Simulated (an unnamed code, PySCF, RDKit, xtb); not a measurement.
**CH8FNSi2: which of the isomers drawn lies lowest?**

A sample of isomers of CH8FNSi2 is drawn. Aim: find which of them has the lowest free energy at 298.15 K, then its properties. The sample is small against all isomers, and the most stable one of this formula need not be in it.

The funnel: GFN2-xTB relaxations, single points with a density functional, relaxations at B3LYP/def2-SVP, harmonic vibrations (at GFN2-xTB), and a last energy at a higher level. All values are calculated.

## (1) Drawing up candidates

Isomers were taken from a list of plausible structures; this is a sample, not all of them. That gives 9 candidates.

Candidates are built by distance geometry, with a force field where one applies, in up to four conformers (letters a to d).

## (2) Cheap relaxation of all starts

All 30 starts are relaxed the same way. One of them, c082a (taken from a list of plausible isomers, embedded by distance geometry and MMFF94), in full:

The input, start.xyz:

```xyz
13
c082a
C     -1.310759     0.053992     1.510785
F      0.863027     1.953730    -3.069562
N     -1.377686     1.429445     1.031956
Si    -1.171015     1.877422    -0.557792
Si     0.860542     1.512437    -1.560142
H     -2.135228    -0.561282     1.091580
H     -0.404520    -0.443132     1.206851
H     -1.419695    -0.029265     2.577901
H     -2.229778     1.772005     1.433713
H     -1.522835     3.355906    -0.601779
H     -2.288063     1.194361    -1.277496
H      1.164130     0.049307    -1.466917
H      1.952966     2.251399    -0.851849
```

Started as:

```
$ xtb start.xyz --gfn 2 --opt
```

Output, shortened:

```text
* xtb version 6.7.1
[...]
          :  # basis functions                  40          :
[...]
          :  # electrons                        32          :
[...]
          :  Hamiltonian                  GFN2-xTB          :
[...]
          :  net charge                          0          :
          :  unpaired electrons                  0          :
[...]
   *** convergence criteria satisfied after 13 iterations ***
[...]
   *** GEOMETRY OPTIMIZATION CONVERGED AFTER 22 ITERATIONS ***
[...]
   *** convergence criteria satisfied after 3 iterations ***
[...]
         ::                     SUMMARY                     ::
         :::::::::::::::::::::::::::::::::::::::::::::::::::::
         :: total energy             -17.407392600447 Eh    ::
         :: gradient norm              0.000344323369 Eh/a0 ::
         :: HOMO-LUMO gap              4.304832438990 eV    ::
         ::.................................................::
         :: SCC energy               -17.557763649803 Eh    ::
         :: -> isotropic ES            0.042426575596 Eh    ::
         :: -> anisotropic ES          0.002475017887 Eh    ::
         :: -> anisotropic XC          0.004660588988 Eh    ::
         :: -> dispersion             -0.008158048881 Eh    ::
         :: repulsion energy           0.150371049356 Eh    ::
         :: add. restraining           0.000000000000 Eh    ::
         :: total charge               0.000000000000 e     ::
         :::::::::::::::::::::::::::::::::::::::::::::::::::::
[...]
        16        2.0000           -0.3653320              -9.9412 (HOMO)
        17                         -0.2071324              -5.6364 (LUMO)
[...]
     #   Z          covCN         q      C6AA      α(0)
     1   6 C        3.709    -0.023    21.116     6.567
     2   9 F        0.705    -0.308    12.425     4.162
     3   7 N        2.588    -0.353    29.105     8.012
     4  14 Si       3.626     0.407   100.085    19.195
     5  14 Si       3.488     0.462   102.033    19.574
     6   1 H        0.924     0.021     2.721     2.580
     7   1 H        0.925     0.028     2.620     2.531
     8   1 H        0.924     0.036     2.507     2.476
     9   1 H        0.861     0.136     1.497     1.917
    10   1 H        0.917    -0.112     6.006     3.833
    11   1 H        0.913    -0.099     5.521     3.675
    12   1 H        0.918    -0.103     5.653     3.719
    13   1 H        0.919    -0.093     5.326     3.609
[...]
     #   Z sym  total        # sym  WBO       # sym  WBO       # sym  WBO
 ---------------------------------------------------------------------------
     1   6 C    3.986 --     3 N    1.042     7 H    0.989     8 H    0.982
                             6 H    0.980
     2   9 F    1.145 --     5 Si   1.084
     3   7 N    3.234 --     4 Si   1.125     1 C    1.042     9 H    0.969
     4  14 Si   3.794 --     3 N    1.125    10 H    0.885    11 H    0.881
                             5 Si   0.815
     5  14 Si   3.787 --     2 F    1.084    13 H    0.894    12 H    0.893
                             4 Si   0.815
     6   1 H    1.000 --     1 C    0.980
     7   1 H    0.999 --     1 C    0.989
     8   1 H    0.999 --     1 C    0.982
     9   1 H    0.981 --     3 N    0.969
    10   1 H    0.987 --     4 Si   0.885
[...]
molecular dipole:
                 x           y           z       tot (Debye)
 q only:       -0.357      -0.307       0.731
   full:       -0.533      -0.445       0.932       2.955
molecular quadrupole (traceless):
[...]
          | TOTAL ENERGY              -17.407392600447 Eh   |
          | GRADIENT NORM               0.000344323369 Eh/α |
          | HOMO-LUMO GAP               4.304832438990 eV   |
           -------------------------------------------------
[...]
```

## (3) The minima found

30 of the 30 relaxations converged. 30 distinct structures remain, the lowest 22 here:

| label | start | SMILES after | spin | energy (kcal/mol) |
| --- | --- | --- | --- | --- |
| c607c | drawn | CN([SiH3])[SiH2]F | singlet | 0.0 |
| c607a | drawn | CN([SiH3])[SiH2]F | singlet | 0.5 |
| c607b | drawn | CN([SiH3])[SiH2]F | singlet | 0.8 |
| c689a | drawn | F[SiH2]CN[SiH3] | singlet | 22.4 |
| c689b | drawn | F[SiH2]CN[SiH3] | singlet | 22.9 |
| c689c | drawn | F[SiH2]CN[SiH3] | singlet | 23.0 |
| c689d | drawn | F[SiH2]CN[SiH3] | singlet | 23.7 |
| c082a | drawn | CN[SiH2][SiH2]F | singlet | 26.4 |
| c008d | drawn | N[Si@H](F)C[SiH3] | singlet | 27.0 |
| c008a | drawn | N[Si@H](F)C[SiH3] | singlet | 27.2 |
| c082d | drawn | CN[SiH2][SiH2]F | singlet | 27.3 |
| c082b | drawn | CN[SiH2][SiH2]F | singlet | 27.7 |
| c082c | drawn | CN[SiH2][SiH2]F | singlet | 28.1 |
| c008b | drawn | N[Si@H](F)C[SiH3] | singlet | 28.2 |
| c008c | drawn | N[Si@H](F)C[SiH3] | singlet | 28.3 |
| c172c | drawn | CN[Si@H](F)[SiH3] | singlet | 28.4 |
| c172b | drawn | CN[Si@H](F)[SiH3] | singlet | 28.4 |
| c172a | drawn | CN[Si@H](F)[SiH3] | singlet | 29.1 |
| c253a | drawn | C[Si@H](N)[SiH2]F | singlet | 30.6 |
| c253d | drawn | C[Si@H](N)[SiH2]F | singlet | 31.5 |
| c395a | drawn | C[Si@H](F)[SiH2]N | singlet | 31.7 |
| c253b | drawn | C[Si@H](N)[SiH2]F | singlet | 32.2 |

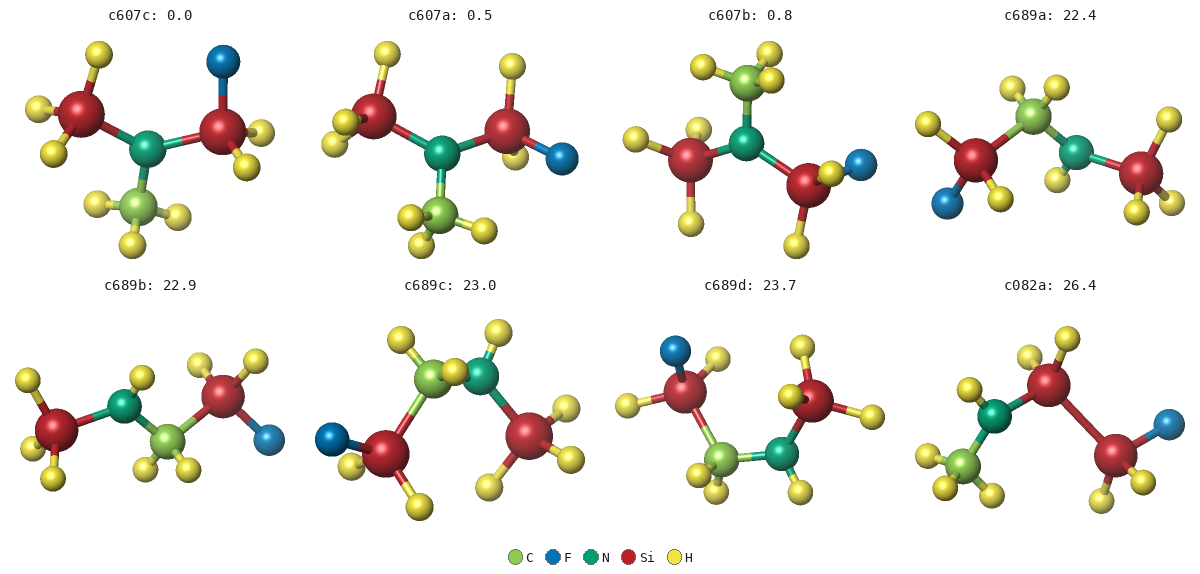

The 8 lowest minima that did not fall apart, with their GFN2-xTB energies in kcal/mol.

## (4) Second filter: single points

A choice of the minima (the low ones first, few conformers of a pattern, up to a cap) and the lowest that fell apart get a single point at r2SCAN-D4/def2-SVP on the tight-binding geometry, and one at HF/STO-3G for comparison. The lowest singlets are also tried as triplets at the same geometry (label ending in t). Within 30 kcal/mol but not screened, among others: c607b, c689c, c689d, c082b, c082c, c008b, c008c, c172a. The first, c607c:

The input, input.yaml:

```yaml
crystal:
  periodic: [false, false, false]
  atoms:
    - symbol: C
      position_ang: [0.229587, -1.699017, 0.811870]
    - symbol: F
      position_ang: [-0.859179, 2.150391, 0.992376]
    - symbol: N
      position_ang: [0.215344, -0.296430, 1.182844]
    - symbol: Si
      position_ang: [1.496032, 0.215509, 2.253158]
    - symbol: Si
      position_ang: [-0.806458, 0.729036, 0.249684]
    - symbol: H
      position_ang: [-0.748990, -2.006283, 0.445397]
    - symbol: H
      position_ang: [0.484855, -2.312234, 1.675739]
    - symbol: H
      position_ang: [0.964238, -1.896971, 0.025945]
    - symbol: H
      position_ang: [1.440056, -0.694063, 3.402884]
    - symbol: H
      position_ang: [1.238229, 1.599618, 2.614805]
    - symbol: H
      position_ang: [2.794347, 0.066710, 1.578323]
    - symbol: H
      position_ang: [-0.301234, 1.032884, -1.085178]
    - symbol: H
      position_ang: [-2.164980, 0.205129, 0.277862]
basis:
  gaussian:
    orbitals: def2-SVP
total_charge: 0
hamiltonian:
  xc: r2scan
  dispersion: d4
scf:
  lower_state_search: "off"
```

Started as:

```
$ dft run input.yaml --threads 2 --pin off --max-ram 4350MiB --events-out events.jsonl --progress --plain --runs-dir runs
```

Output, shortened:

```text
Warning: RAYON_NUM_THREADS=2 ignored (pool sized by the plan → 2); use --threads N
Functional definition: r2SCAN
  name "r2SCAN"
[...]
1334 factors; their error is unknown
[...]
mean field -21118.45857791 eV, -776.0890381330 hartree, gradient 3.7e-6 eV, S^2 0.000000; 0 other end points of the search recorded, 0 dependent functions left out
reference -21118.45858914 eV, -776.0890385454 hartree; 29, 29 occupied and 89, 89 virtual orbitals, 1334 factors
Total energy: -21118.53467113 eV, -776.0918345073 hartree
Checks for a lower state left out: stability, starts, cluster_reference, orbital_swaps, neighbouring_geometries, increment
```

Wall time 3.3 s (2 threads of Intel Xeon at 2.70GHz, shared host); peak memory 0.15 GiB.

Relative energies in kcal/mol, each column from its lowest structure that stays in one piece:

| label | SMILES | spin | GFN2-xTB | HF/STO-3G | r2SCAN-D4/def2-SVP |
| --- | --- | --- | --- | --- | --- |
| c008d | N[Si@H](F)C[SiH3] | singlet | 27.0 | 0.0 | 0.0 |
| c008a | N[Si@H](F)C[SiH3] | singlet | 27.2 | 0.1 | 0.6 |
| c607a | CN([SiH3])[SiH2]F | singlet | 0.5 | 3.1 | 10.3 |
| c607c | CN([SiH3])[SiH2]F | singlet | 0.0 | 3.6 | 11.6 |
| c172c | CN[Si@H](F)[SiH3] | singlet | 28.4 | 12.0 | 22.7 |
| c172b | CN[Si@H](F)[SiH3] | singlet | 28.4 | 13.2 | 24.9 |
| c689a | F[SiH2]CN[SiH3] | singlet | 22.4 | 20.2 | 28.7 |
| c689b | F[SiH2]CN[SiH3] | singlet | 22.9 | 18.1 | 28.9 |
| c082d | CN[SiH2][SiH2]F | singlet | 27.3 | 17.6 | 31.1 |
| c082a | CN[SiH2][SiH2]F | singlet | 26.4 | 18.4 | 31.6 |
| c607at | CN([SiH3])[SiH2]F | triplet | – | – | 141.1 |
| c008dt | N[Si@H](F)C[SiH3] | triplet | – | – | 151.8 |

Measured from c008d, GFN2-xTB misplaces c607c by 39 kcal/mol against r2SCAN-D4/def2-SVP, so minima dropped on its energies alone could hide the lowest isomer.

## (5) Relaxing the best candidates

3 candidates are relaxed at B3LYP/def2-SVP (chosen among the lowest in one piece, one conformer a pattern). The first, c008d:

The input, input.yaml:

```yaml
basis:
  gaussian:
    orbitals: def2-SVP
crystal:
  periodic: [false, false, false]
  atoms:
    - {symbol: C, position_ang: [-0.431227, 0.706415, -0.333444]}
    - {symbol: F, position_ang: [-2.843495, 2.127630, -1.008391]}
    - {symbol: "N", position_ang: [-0.678029, 2.928768, -2.231031]}
    - {symbol: Si, position_ang: [-1.492330, 1.532313, -1.658881]}
    - {symbol: Si, position_ang: [-0.120624, 1.751478, 1.225227]}
    - {symbol: H, position_ang: [-1.198861, 3.615847, -2.750418]}
    - {symbol: H, position_ang: [0.258872, 2.853973, -2.586732]}
    - {symbol: H, position_ang: [-2.005390, 0.594468, -2.657400]}
    - {symbol: H, position_ang: [0.525941, 0.422564, -0.769081]}
    - {symbol: H, position_ang: [-0.911771, -0.225539, -0.036140]}
    - {symbol: H, position_ang: [0.720209, 0.963839, 2.138464]}
    - {symbol: H, position_ang: [-1.384804, 2.059534, 1.891946]}
    - {symbol: H, position_ang: [0.591458, 2.983369, 0.879055]}
total_charge: 0
hamiltonian:
  xc: {name: B3LYP}
scf:
  lower_state_search: off
relax:
  f_tol: 0.006
```

Started as:

```
$ dft run input.yaml --threads 2 --pin off --max-ram 4350MiB --events-out events.jsonl --progress --plain --runs-dir runs
```

Output, shortened:

```text
Warning: RAYON_NUM_THREADS=2 ignored (pool sized by the plan → 2); use --threads N
[...]
Functional definition: B3LYP
  name "B3LYP"
[...]
1237 factors; integrals over basis functions are off by at most 4.3e-4 eV
[...]
mean field -21124.25084633 eV, -776.3019000710 hartree, gradient 4.2e-6 eV, S^2 0.000000; 0 other end points of the search recorded, 0 dependent functions left out
[...]
reference -21124.25113607 eV, -776.3019107190 hartree; 29, 29 occupied and 89, 89 virtual orbitals, 1237 factors
relax step   1: F+E_penalty+E_count = -21124.25084633 eV  Δ(F+E_penalty+E_count) = +0.000e0 eV  max|allowed force component| = 6.618e-1 eV/Å  Δτ_max = 0.0000 Å  (14 SCF iters, accepted)
[...]
relax step   5: F+E_penalty+E_count = -21124.33867842 eV  Δ(F+E_penalty+E_count) = +5.936e-3 eV  max|allowed force component| = 3.803e-1 eV/Å  Δτ_max = 0.1444 Å  (18 SCF iters, rejected (line search))
[...]
Atom 4 at    -0.046605     1.713018     1.182799 Å, force     0.000952     0.000026     0.000639 eV/Å
Atom 5 at    -0.921990     3.250274    -3.237752 Å, force     0.001273     0.000816    -0.001060 eV/Å
Atom 6 at    -0.090671     3.475130    -1.801445 Å, force     0.000239     0.000238    -0.000069 eV/Å
Atom 7 at    -1.969512     0.642393    -2.753968 Å, force     0.000630     0.000772    -0.000786 eV/Å
Atom 8 at     0.413791     0.308507    -0.802482 Å, force    -0.001405     0.000983    -0.000339 eV/Å
Atom 9 at    -1.080363    -0.189203     0.012716 Å, force     0.001716    -0.001904     0.001591 eV/Å
Atom 10 at     0.873381     0.941630     2.070392 Å, force     0.000457    -0.000064     0.000645 eV/Å
Atom 11 at    -1.258262     2.093143     1.962403 Å, force    -0.000506     0.000435     0.002083 eV/Å
Atom 12 at     0.658276     2.966244     0.770439 Å, force    -0.000358     0.000220    -0.000290 eV/Å
Dipole moment:     0.300761     0.039839    -0.201716 e Å
Checks for a lower state left out: stability, starts, cluster_reference, orbital_swaps, neighbouring_geometries, increment
```

It took 80 s on 2 threads of Intel Xeon at 2.70GHz, shared host; peak memory 0.26 GiB.

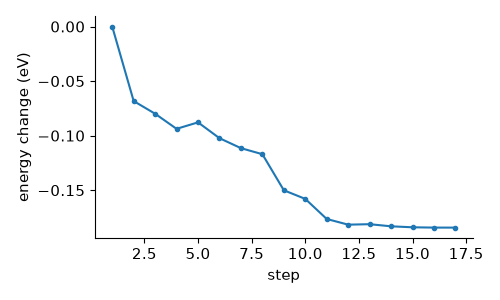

Energy along the run, all evaluated steps.

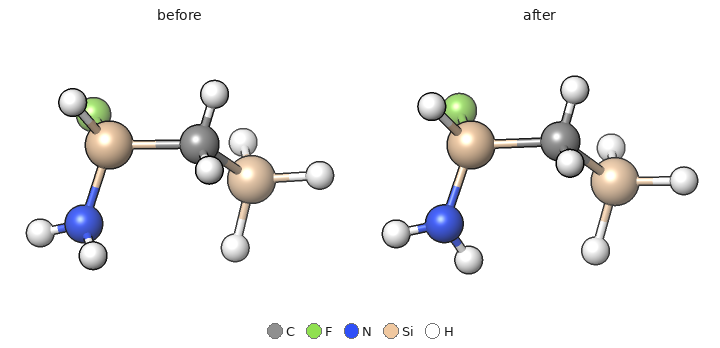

Before and after, at one scale.

After the run. Bond lengths: C1–Si4 1.870 Å, F2–Si4 1.641 Å, N3–Si4 1.716 Å, C1–Si5 1.892 Å, N3–H6 1.015 Å, N3–H7 1.016 Å, Si4–H8 1.485 Å, C1–H9 1.104 Å, C1–H10 1.105 Å, Si5–H11 1.493 Å, Si5–H12 1.490 Å, Si5–H13 1.496 Å. Some angles: C1–Si4–F2 106.2°, C1–Si4–N3 110.3°, F2–Si4–N3 113.1°, Si4–C1–Si5 117.1°, C1–Si4–H8 113.9°, F2–Si4–H8 105.5°, N3–Si4–H8 107.9°, Si4–C1–H9 108.3°, Si4–C1–H10 108.2°, Si5–C1–H9 108.5°.

## (6) After refinement

| label | spin | r2SCAN-D4/def2-SVP (kcal/mol) | B3LYP/def2-SVP, relaxed (kcal/mol) | time |
| --- | --- | --- | --- | --- |
| c008d | singlet | 0.0 | 0.0 | 80 s |
| c607a | singlet | 10.3 | 7.6 | 1.7 min |
| c172c | singlet | 22.7 | 18.4 | 1.7 min |

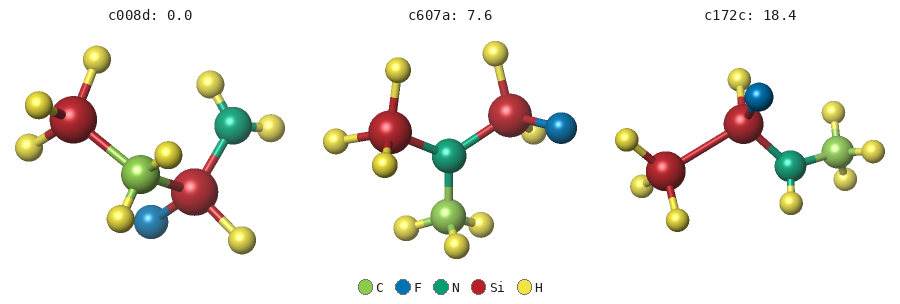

The relaxed structures, with energies at B3LYP/def2-SVP in kcal/mol.

## (7) Are they minima? Harmonic frequencies

The lowest few in one piece go on as finalists. In this search the thermal terms come from GFN2-xTB at its own nearest minimum. The first, c008d:

The input, start.xyz:

```xyz
13
c008d
C     -0.512840     0.690739    -0.339312
F     -2.895910     2.059367    -0.927802
N     -0.617517     2.819036    -2.370284
Si    -1.521831     1.544381    -1.662530
Si    -0.046605     1.713018     1.182799
H     -0.921990     3.250274    -3.237752
H     -0.090671     3.475130    -1.801445
H     -1.969512     0.642393    -2.753968
H      0.413791     0.308507    -0.802482
H     -1.080363    -0.189203     0.012716
H      0.873381     0.941630     2.070392
H     -1.258262     2.093143     1.962403
H      0.658276     2.966244     0.770439
```

Started as:

```
$ xtb start.xyz --gfn 2 --ohess tight
```

Output, shortened:

```text
* xtb version 6.7.1
[...]
          :  # basis functions                  40          :
[...]
          :  # electrons                        32          :
[...]
          :  Hamiltonian                  GFN2-xTB          :
[...]
          :  net charge                          0          :
          :  unpaired electrons                  0          :
[...]
   *** convergence criteria satisfied after 13 iterations ***
[...]
   *** GEOMETRY OPTIMIZATION CONVERGED AFTER 15 ITERATIONS ***
[...]
   *** convergence criteria satisfied after 3 iterations ***
[...]
         ::                     SUMMARY                     ::
         :::::::::::::::::::::::::::::::::::::::::::::::::::::
         :: total energy             -17.405586286306 Eh    ::
         :: gradient norm              0.000232790202 Eh/a0 ::
         :: HOMO-LUMO gap              5.794317375224 eV    ::
         ::.................................................::
         :: SCC energy               -17.567826479808 Eh    ::
         :: -> isotropic ES            0.051893071594 Eh    ::
         :: -> anisotropic ES          0.005486893863 Eh    ::
         :: -> anisotropic XC          0.004856419572 Eh    ::
         :: -> dispersion             -0.008627130532 Eh    ::
         :: repulsion energy           0.162240193502 Eh    ::
         :: add. restraining           0.000000000000 Eh    ::
         :: total charge              -0.000000000000 e     ::
         :::::::::::::::::::::::::::::::::::::::::::::::::::::
[...]
        16        2.0000           -0.3929525             -10.6928 (HOMO)
        17                         -0.1800152              -4.8985 (LUMO)
[...]
molecular dipole:
                 x           y           z       tot (Debye)
 q only:        0.566       0.156      -0.257
   full:        0.566       0.126      -0.278       1.634
molecular quadrupole (traceless):
[...]
          | TOTAL ENERGY              -17.405586286313 Eh   |
          | TOTAL ENTHALPY            -17.308610532608 Eh   |
          | TOTAL FREE ENERGY         -17.352142647569 Eh   |
          | GRADIENT NORM               0.000232825729 Eh/α |
[...]
```

## (8) Thermal terms of the finalists

As xtb prints them, at 298.15 K, with its own treatment of low modes:

| label | SMILES | spin | lowest mode (cm⁻¹) | zero-point (kcal/mol) | G − E (kcal/mol) |
| --- | --- | --- | --- | --- | --- |
| c008d | N[Si@H](F)C[SiH3] | singlet | 41 | 54.5 | 33.5 |
| c607a | CN([SiH3])[SiH2]F | singlet | 29 | 54.3 | 33.5 |
| c172c | CN[Si@H](F)[SiH3] | singlet | 35i | 55.1 | 33.7 |

c172c keeps an imaginary mode, a small one that points to a nearly free motion; the harmonic terms are rough for it.

## (9) Energies at the top level

Single points at CCSD(T)/def2-SVP + MP2/def2-TZVPP - MP2/def2-SVP on the refined geometries decide the order.

c008d, CCSD(T)/def2-SVP:

The input, input.yaml:

```yaml
crystal:
  periodic: [false, false, false]
  atoms:
    - symbol: C
      position_ang: [-0.512840, 0.690739, -0.339312]
    - symbol: F
      position_ang: [-2.895910, 2.059367, -0.927802]
    - symbol: "N"
      position_ang: [-0.617517, 2.819036, -2.370284]
    - symbol: Si
      position_ang: [-1.521831, 1.544381, -1.662530]
    - symbol: Si
      position_ang: [-0.046605, 1.713018, 1.182799]
    - symbol: H
      position_ang: [-0.921990, 3.250274, -3.237752]
    - symbol: H
      position_ang: [-0.090671, 3.475130, -1.801445]
    - symbol: H
      position_ang: [-1.969512, 0.642393, -2.753968]
    - symbol: H
      position_ang: [0.413791, 0.308507, -0.802482]
    - symbol: H
      position_ang: [-1.080363, -0.189203, 0.012716]
    - symbol: H
      position_ang: [0.873381, 0.941630, 2.070392]
    - symbol: H
      position_ang: [-1.258262, 2.093143, 1.962403]
    - symbol: H
      position_ang: [0.658276, 2.966244, 0.770439]
basis:
  gaussian:
    orbitals: def2-SVP
correlation:
  method: ccsd_t
  frozen_orbitals: {Si: 5, C: 1, H: 0, F: 1, "N": 1}
```

Started as:

```
$ dft run input.yaml --threads 2 --pin off --max-ram 4350MiB --events-out events.jsonl --progress --plain --runs-dir runs
```

Output, shortened:

```text
Warning: RAYON_NUM_THREADS=2 ignored (pool sized by the plan → 2); use --threads N
Functional definition: HF
  name "HF"
[...]
1161 factors; integrals over basis functions are off by at most 1.2e-3 eV
[...]
mean field -21063.06981323 eV, -774.0535385745 hartree, gradient 1.8e-6 eV, S^2 0.000000; 0 other end points of the search recorded, 0 dependent functions left out
13 core orbitals not correlated: weight in the atoms' cores, before any rotation towards them, 1.000 or more for the frozen orbitals, at most 0.000 for the correlated occupied ones
reference -21063.06981323 eV, -774.0535385745 hartree; 16, 16 occupied and 89, 89 virtual orbitals, 1161 factors
second order -19.02740203 eV of doubles, -0.00000000 eV of singles
cycle   1  -19.99690123 eV  change   -9.7e-1 eV  update   9.8e-2
[...]
cycle   8  -20.61956573 eV  change    3.2e-5 eV  update   3.8e-5
perturbative correction -0.47948364 eV, -0.0176206988 hartree
Total energy: -21084.16886259 eV, -774.8289143374 hartree
```

It took 15 s on 2 threads of Intel Xeon at 2.70GHz, shared host; peak memory 0.62 GiB.

## (10) c008d at MP2/def2-TZVPP

input.yaml: that of step 9 with these lines changed.

```diff
@@ -1 +1,3 @@
+basis:
+  gaussian: {orbitals: def2-TZVPP}
 crystal:
@@ -29,7 +31,2 @@
       position_ang: [0.658276, 2.966244, 0.770439]
-basis:
-  gaussian:
-    orbitals: def2-SVP
-correlation:
-  method: ccsd_t
-  frozen_orbitals: {Si: 5, C: 1, H: 0, F: 1, "N": 1}
+correlation: {method: mp2, frozen_orbitals: {Si: 5, C: 1, H: 0, F: 1, "N": 1}}
```

Started as:

```
$ dft run input.yaml --threads 2 --pin off --max-ram 4350MiB --events-out events.jsonl --progress --plain --runs-dir runs
```

Output:

```text
Warning: RAYON_NUM_THREADS=2 ignored (pool sized by the plan → 2); use --threads N
[... 2 set-up lines as earlier in the session ...]
  exchange = exact_x
  correlation = 0
1675 factors; integrals over basis functions are off by at most 9.8e-4 eV
mean field evaluation 1: about -21070.5335 eV, gradient 4.6e1 eV
mean field evaluation 2: about -21070.7572 eV, gradient 4.6e1 eV
mean field evaluation 4: about -21075.3671 eV, gradient 3.9e0 eV
mean field evaluation 8: about -21075.4344 eV, gradient 2.5e-1 eV
mean field -21075.43463994 eV, -774.5079375750 hartree, gradient 9.9e-6 eV, S^2 0.000000; 0 other end points of the search recorded, 0 dependent functions left out
13 core orbitals not correlated: weight in the atoms' cores, before any rotation towards them, 1.000 or more for the frozen orbitals, at most 0.000 for the correlated occupied ones
reference -21075.43463994 eV, -774.5079375750 hartree; 16, 16 occupied and 260, 260 virtual orbitals, 1675 factors
second order -24.28679048 eV of doubles, -0.00000000 eV of singles
Total energy: -21099.72143042 eV, -775.4004606631 hartree
```

Wall time 11 s (2 threads of Intel Xeon at 2.70GHz, shared host); peak memory 0.79 GiB.

(Continued in part 2 of 2.)
